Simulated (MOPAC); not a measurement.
**Energy and gradient calculation, with input and output: C₅H₈Cl (charge +1)**

C₅H₈Cl, charge +1, SMILES C[C@@H]1[CH+]C[C@@H]1Cl, computed with RM1, RHF (MOPAC 23.2.5).

The geometry comes from this level: GFN2-xTB.

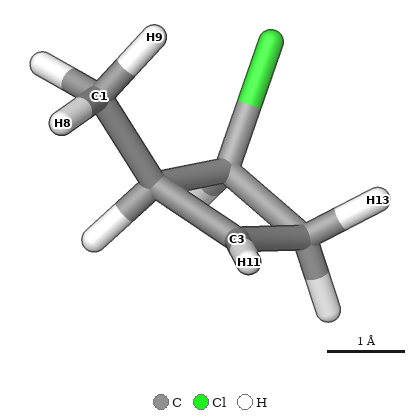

The structure as given in the input (stick view, seen at a tilt; atoms are numbered from 1 in the order of the input).

### The input (run.mop)
```
1scf disp bonds gradients charge=1 rm1 aux(precision=9) threads=1


C     -0.709680 1    -1.660410 1     0.201440 1
C      0.009150 1    -0.459790 1    -0.411230 1
C      1.236730 1     0.048330 1     0.152560 1
C      0.840900 1     1.432410 1     0.107150 1
C     -0.555880 1     0.998530 1    -0.384190 1
Cl    -1.811810 1     1.251240 1     0.856220 1
H     -1.622430 1    -1.859070 1    -0.352410 1
H     -0.078020 1    -2.543950 1     0.168770 1
H     -0.963140 1    -1.446600 1     1.235810 1
H      0.203200 1    -0.744580 1    -1.459000 1
H      2.083850 1    -0.445150 1     0.609090 1
H      1.413290 1     2.132750 1    -0.508950 1
H      0.865850 1     1.888050 1     1.110970 1
H     -0.912000 1     1.408250 1    -1.326230 1
```

Hardware: 1 thread of Arm Neoverse N1, 16 GiB of memory available, shared host.

Run as:
```bash
mopac run.mop
```

### The program's output
```
MOPAC v23.2.5
RM1 CALCULATION RESULTS

 *  RM1        - The RM1 Hamiltonian to be used
 *
 *
 *
 *                 CHARGE ON SYSTEM = +1
 *
 *
 *
 *  1SCF       - DO 1 SCF AND THEN STOP
 *  THREADS=1  - MULTI-THREADING NOT USED
 *  AUX        - OUTPUT AUXILIARY INFORMATION
 *  GRADIENTS  - ALL GRADIENTS TO BE PRINTED
 *  DISP       - PRINT DISPERSION AND HYDROGEN BOND ENERGIES
 *  BONDS      - FINAL BOND-ORDER MATRIX TO BE PRINTED
1scf disp bonds gradients charge=1 rm1 aux(precision=9) threads=1

   ATOM   CHEMICAL          X               Y               Z
  NUMBER   SYMBOL      (ANGSTROMS)     (ANGSTROMS)     (ANGSTROMS)

     1       C         -0.70968000  *  -1.66041000  *   0.20144000  *
     2       C          0.00915000  *  -0.45979000  *  -0.41123000  *
     3       C          1.23673000  *   0.04833000  *   0.15256000  *
     4       C          0.84090000  *   1.43241000  *   0.10715000  *
     5       C         -0.55588000  *   0.99853000  *  -0.38419000  *
     6      Cl         -1.81181000  *   1.25124000  *   0.85622000  *
     7       H         -1.62243000  *  -1.85907000  *  -0.35241000  *
     8       H         -0.07802000  *  -2.54395000  *   0.16877000  *
     9       H         -0.96314000  *  -1.44660000  *   1.23581000  *
    10       H          0.20320000  *  -0.74458000  *  -1.45900000  *
    11       H          2.08385000  *  -0.44515000  *   0.60909000  *
    12       H          1.41329000  *   2.13275000  *  -0.50895000  *
    13       H          0.86585000  *   1.88805000  *   1.11097000  *
    14       H         -0.91200000  *   1.40825000  *  -1.32623000  *

          CARTESIAN COORDINATES

    NO.       ATOM           X           Y           Z

     1         C         -0.7097     -1.6604      0.2014
     2         C          0.0092     -0.4598     -0.4112
     3         C          1.2367      0.0483      0.1526
     4         C          0.8409      1.4324      0.1072
     5         C         -0.5559      0.9985     -0.3842
     6        Cl         -1.8118      1.2512      0.8562
     7         H         -1.6224     -1.8591     -0.3524
     8         H         -0.0780     -2.5440      0.1688
     9         H         -0.9631     -1.4466      1.2358
    10         H          0.2032     -0.7446     -1.4590
    11         H          2.0838     -0.4451      0.6091
    12         H          1.4133      2.1328     -0.5090
    13         H          0.8659      1.8881      1.1110
    14         H         -0.9120      1.4083     -1.3262

           Empirical Formula: C5 H8 Cl  =    14 atoms

      MOLECULAR POINT GROUP   :   C1

      RHF CALCULATION, NO. OF DOUBLY OCCUPIED LEVELS = 17

 -------------------------------------------------------------------------------
 1scf disp bonds gradients charge=1 rm1 aux(precision=9) threads=1

     1SCF WAS SPECIFIED, SO BFGS WAS NOT USED
     SCF FIELD WAS ACHIEVED

                              RM1 CALCULATION

          FINAL HEAT OF FORMATION =        211.17133 KCAL/MOL =     883.54086 KJ/MOL

          TOTAL ENERGY            =     -25706.04033 KCAL/MOL = ELECTRONIC ENERGY + CORE-CORE REPULSION
          ENERGY OF ATOMS         =      25917.21166 KCAL/MOL
                              SUM =        211.17133 KCAL/MOL
          DISPERSION ENERGY       =          0.00000 KCAL/MOL
                              SUM =        211.17133 KCAL/MOL = FINAL HEAT OF FORMATION

          TOTAL ENERGY            =      -1114.71941 EV
          ELECTRONIC ENERGY       =      -4210.81826 EV
          CORE-CORE REPULSION     =       3096.09885 EV
          COSMO AREA              =        136.00 SQUARE ANGSTROMS
          COSMO VOLUME            =        129.60 CUBIC ANGSTROMS

          GRADIENT NORM           =         74.23852          =       19.84108 PER ATOM
          IONIZATION POTENTIAL    =         15.454107 EV
          HOMO LUMO ENERGIES (EV) =        -15.454 -7.577
          NO. OF FILLED LEVELS    =         17
          MOLECULAR WEIGHT        =        103.5712         POINT GROUP:  C1

          MOLECULAR DIMENSIONS (Angstroms)

            Atom       Atom       Distance
            H    12    H     7     5.01744
            H    11   Cl     6     4.13335
            H     9    H    10     2.62417

          SCF CALCULATIONS        =          1

          WALL-CLOCK TIME         =      0.016 SECONDS
          COMPUTATION TIME        =      0.016 SECONDS

          LARGEST ATOMIC GRADIENTS

          Atom     Label                     Cartesian Gradients           Cartesian Coordinates       |Gradient|
                                           X          Y          Z        X          Y          Z

             3       C                 -23.719     18.737    -20.448    1.23673    0.04833    0.15256     36.494
             2       C                  24.100     16.171      8.368    0.00915   -0.45979   -0.41123     30.205
             1       C                 -10.980    -24.208     -0.153   -0.70968   -1.66041    0.20144     26.583
            10       H                  -3.516      6.832     22.961    0.20320   -0.74458   -1.45900     24.212
             5       C                  16.156      3.486     -9.600   -0.55588    0.99853   -0.38419     19.114
            13       H                   0.195    -12.405    -12.569    0.86585    1.88805    1.11097     17.660
             4       C                   4.936    -13.972     -4.994    0.84090    1.43241    0.10715     15.637
            14       H                   5.130     -5.720     13.077   -0.91200    1.40825   -1.32623     15.167
            12       H                  -6.677    -10.792      7.639    1.41329    2.13275   -0.50895     14.813
             9       H                   5.811      0.438    -10.609   -0.96314   -1.44660    1.23581     12.104

       FINAL  POINT  AND  DERIVATIVES

   PARAMETER     ATOM    TYPE            VALUE        GRADIENT
      1          1  C    CARTESIAN X    -0.709680    -10.980478  KCAL/ANGSTROM
      2          1  C    CARTESIAN Y    -1.660410    -24.208464  KCAL/ANGSTROM
      3          1  C    CARTESIAN Z     0.201440     -0.152826  KCAL/ANGSTROM
      4          2  C    CARTESIAN X     0.009150     24.099704  KCAL/ANGSTROM
      5          2  C    CARTESIAN Y    -0.459790     16.171292  KCAL/ANGSTROM
      6          2  C    CARTESIAN Z    -0.411230      8.368226  KCAL/ANGSTROM
      7          3  C    CARTESIAN X     1.236730    -23.719457  KCAL/ANGSTROM
      8          3  C    CARTESIAN Y     0.048330     18.736675  KCAL/ANGSTROM
      9          3  C    CARTESIAN Z     0.152560    -20.448489  KCAL/ANGSTROM
     10          4  C    CARTESIAN X     0.840900      4.935661  KCAL/ANGSTROM
     11          4  C    CARTESIAN Y     1.432410    -13.971769  KCAL/ANGSTROM
     12          4  C    CARTESIAN Z     0.107150     -4.993710  KCAL/ANGSTROM
     13          5  C    CARTESIAN X    -0.555880     16.156268  KCAL/ANGSTROM
     14          5  C    CARTESIAN Y     0.998530      3.485567  KCAL/ANGSTROM
     15          5  C    CARTESIAN Z    -0.384190     -9.599893  KCAL/ANGSTROM
     16          6 Cl    CARTESIAN X    -1.811810     -7.845668  KCAL/ANGSTROM
     17          6 Cl    CARTESIAN Y     1.251240      3.975217  KCAL/ANGSTROM
     18          6 Cl    CARTESIAN Z     0.856220      2.428490  KCAL/ANGSTROM
     19          7  H    CARTESIAN X    -1.622430     10.835057  KCAL/ANGSTROM
     20          7  H    CARTESIAN Y    -1.859070      3.468353  KCAL/ANGSTROM
     21          7  H    CARTESIAN Z    -0.352410      3.477545  KCAL/ANGSTROM
     22          8  H    CARTESIAN X    -0.078020     -4.427446  KCAL/ANGSTROM
     23          8  H    CARTESIAN Y    -2.543950      9.629016  KCAL/ANGSTROM
     24          8  H    CARTESIAN Z     0.168770     -0.281815  KCAL/ANGSTROM
     25          9  H    CARTESIAN X    -0.963140      5.810727  KCAL/ANGSTROM
     26          9  H    CARTESIAN Y    -1.446600      0.438284  KCAL/ANGSTROM
     27          9  H    CARTESIAN Z     1.235810    -10.609450  KCAL/ANGSTROM
     28         10  H    CARTESIAN X     0.203200     -3.515503  KCAL/ANGSTROM
     29         10  H    CARTESIAN Y    -0.744580      6.831849  KCAL/ANGSTROM
     30         10  H    CARTESIAN Z    -1.459000     22.960853  KCAL/ANGSTROM
     31         11  H    CARTESIAN X     2.083850     -9.997006  KCAL/ANGSTROM
     32         11  H    CARTESIAN Y    -0.445150      4.361152  KCAL/ANGSTROM
     33         11  H    CARTESIAN Z     0.609090      0.704701  KCAL/ANGSTROM
     34         12  H    CARTESIAN X     1.413290     -6.677208  KCAL/ANGSTROM
     35         12  H    CARTESIAN Y     2.132750    -10.792499  KCAL/ANGSTROM
     36         12  H    CARTESIAN Z    -0.508950      7.638798  KCAL/ANGSTROM
     37         13  H    CARTESIAN X     0.865850      0.194886  KCAL/ANGSTROM
     38         13  H    CARTESIAN Y     1.888050    -12.404614  KCAL/ANGSTROM
     39         13  H    CARTESIAN Z     1.110970    -12.568954  KCAL/ANGSTROM
     40         14  H    CARTESIAN X    -0.912000      5.130463  KCAL/ANGSTROM
     41         14  H    CARTESIAN Y     1.408250     -5.720060  KCAL/ANGSTROM
     42         14  H    CARTESIAN Z    -1.326230     13.076524  KCAL/ANGSTROM

   ATOM   CHEMICAL          X               Y               Z
  NUMBER   SYMBOL      (ANGSTROMS)     (ANGSTROMS)     (ANGSTROMS)

     1       C         -0.70968000  *  -1.66041000  *   0.20144000  *
     2       C          0.00915000  *  -0.45979000  *  -0.41123000  *
     3       C          1.23673000  *   0.04833000  *   0.15256000  *
     4       C          0.84090000  *   1.43241000  *   0.10715000  *
     5       C         -0.55588000  *   0.99853000  *  -0.38419000  *
     6      Cl         -1.81181000  *   1.25124000  *   0.85622000  *
     7       H         -1.62243000  *  -1.85907000  *  -0.35241000  *
     8       H         -0.07802000  *  -2.54395000  *   0.16877000  *
     9       H         -0.96314000  *  -1.44660000  *   1.23581000  *
    10       H          0.20320000  *  -0.74458000  *  -1.45900000  *
    11       H          2.08385000  *  -0.44515000  *   0.60909000  *
    12       H          1.41329000  *   2.13275000  *  -0.50895000  *
    13       H          0.86585000  *   1.88805000  *   1.11097000  *
    14       H         -0.91200000  *   1.40825000  *  -1.32623000  *

                             CARTESIAN COORDINATES

   1    C       -0.709680000    -1.660410000     0.201440000
   2    C        0.009150000    -0.459790000    -0.411230000
   3    C        1.236730000     0.048330000     0.152560000
   4    C        0.840900000     1.432410000     0.107150000
   5    C       -0.555880000     0.998530000    -0.384190000
   6   Cl       -1.811810000     1.251240000     0.856220000
   7    H       -1.622430000    -1.859070000    -0.352410000
   8    H       -0.078020000    -2.543950000     0.168770000
   9    H       -0.963140000    -1.446600000     1.235810000
  10    H        0.203200000    -0.744580000    -1.459000000
  11    H        2.083850000    -0.445150000     0.609090000
  12    H        1.413290000     2.132750000    -0.508950000
  13    H        0.865850000     1.888050000     1.110970000
  14    H       -0.912000000     1.408250000    -1.326230000

           Empirical Formula: C5 H8 Cl  =    14 atoms

      MOLECULAR POINT GROUP   :   C1

                  EIGENVALUES
 -45.19335 -43.75340 -35.41891 -31.25371 -29.47562 -24.79296 -23.02587 -21.78405
 -20.97719 -19.54722 -19.01460 -18.40970 -18.28974 -17.49457 -17.12521 -15.57105
 -15.45411  -7.57720  -4.10364  -3.06021  -2.88269  -2.62230  -2.37355  -1.80211
  -1.67364  -1.27287  -0.93528  -0.89738  -0.57125   0.11554   0.19247   0.96703

              NET ATOMIC CHARGES AND DIPOLE CONTRIBUTIONS

  ATOM NO.   TYPE          CHARGE      No. of ELECS.   s-Pop       p-Pop
    1          C          -0.139489        4.1395     1.15238     2.98711
    2          C          -0.240942        4.2409     1.20700     3.03394
    3          C           0.418593        3.5814     1.27807     2.30334
    4          C          -0.323854        4.3239     1.19509     3.12877
    5          C           0.065097        3.9349     1.20060     2.73430
    6         Cl          -0.092533        7.0925     1.99447     5.09806
    7          H           0.124833        0.8752     0.87517
    8          H           0.102048        0.8980     0.89795
    9          H           0.108037        0.8920     0.89196
   10          H           0.202684        0.7973     0.79732
   11          H           0.170831        0.8292     0.82917
   12          H           0.218332        0.7817     0.78167
   13          H           0.227664        0.7723     0.77234
   14          H           0.158699        0.8413     0.84130
 DIPOLE           X         Y         Z       TOTAL
 POINT-CHG.     6.881    -1.740    -1.955     7.361
 HYBRID         0.347     0.163     0.046     0.386
 SUM            7.227    -1.577    -1.908     7.639

          ATOMIC ORBITAL ELECTRON POPULATIONS

     Atom    s        px        py        pz
    1  C   1.15238   1.03029   0.90837   1.04845
    2  C   1.20700   0.94264   1.02901   1.06229
    3  C   1.27807   0.87952   0.98776   0.43606
    4  C   1.19509   1.02456   0.98008   1.12413
    5  C   1.20060   0.86235   0.90052   0.97143
    6 Cl   1.99447   1.55842   1.96081   1.57883
    7  H   0.87517
    8  H   0.89795
    9  H   0.89196
   10  H   0.79732
   11  H   0.82917
   12  H   0.78167
   13  H   0.77234
   14  H   0.84130

          BONDING CONTRIBUTION OF EACH M.O.

  0.4775  1.3222  1.8455  1.7202  1.8952  1.9110  2.0642  2.0511  2.0285  1.9573
  1.9676  2.0372  2.0678  1.9598  2.0253  0.2825  0.3208 -0.8223 -1.9649 -2.0231
 -1.9606 -1.9378 -1.8873 -1.8671 -1.8725 -1.9733 -1.8718 -1.9001 -1.9397 -1.9580
 -1.9629 -1.9925

            (VALENCIES)   BOND ORDERS

     1  C     (3.916)     9  H 0.977     8  H 0.976     7  H 0.973     2  C 0.935     3  C 0.034

     2  C     (3.936)     3  C 1.119     5  C 0.947     1  C 0.935    10  H 0.874     6 Cl 0.016     4  C 0.011
                         11  H 0.010

     3  C     (3.432)     4  C 1.140     2  C 1.119    11  H 0.939    10  H 0.065    13  H 0.053    12  H 0.041
                          1  C 0.034     5  C 0.014     6 Cl 0.013

     4  C     (3.933)     3  C 1.140     5  C 0.972    12  H 0.893    13  H 0.874     6 Cl 0.016     2  C 0.011
                         11  H 0.010

     5  C     (3.903)     6 Cl 0.986     4  C 0.972    14  H 0.955     2  C 0.947     3  C 0.014

     6 Cl     (1.047)     5  C 0.986     2  C 0.016     4  C 0.016     3  C 0.013

     7  H     (0.984)     1  C 0.973

     8  H     (0.990)     1  C 0.976

     9  H     (0.988)     1  C 0.977

    10  H     (0.959)     2  C 0.874     3  C 0.065

    11  H     (0.971)     3  C 0.939     4  C 0.010     2  C 0.010

    12  H     (0.952)     4  C 0.893     3  C 0.041

    13  H     (0.948)     4  C 0.874     3  C 0.053

    14  H     (0.975)     5  C 0.955

 *                    *
 * JOB ENDED NORMALLY *
 *                    *

 TOTAL JOB TIME:             0.03 SECONDS

 == MOPAC DONE ==
```

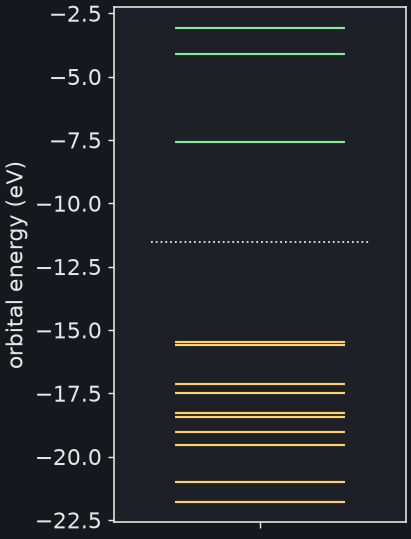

Orbital energies near the frontier; the dotted line parts filled from empty levels, and levels within 0.02 eV of each other stand side by side. Highest filled −15.45 eV, lowest empty −7.58 eV, 7.87 eV apart.

### Results in brief

| quantity | value |
| --- | --- |
| outcome | converged |
| total energy | −40.965183 hartree |
| dispersion energy | 0.000000 hartree |
| heat of formation | 211.17 kcal/mol |
| basis functions | 32 |
| largest force | 1.583 eV/Å |
| HOMO | −15.45 eV |
| LUMO | −7.58 eV |
| peak memory | 0.07 GiB |

MOPAC's energies along a path are heats of formation.
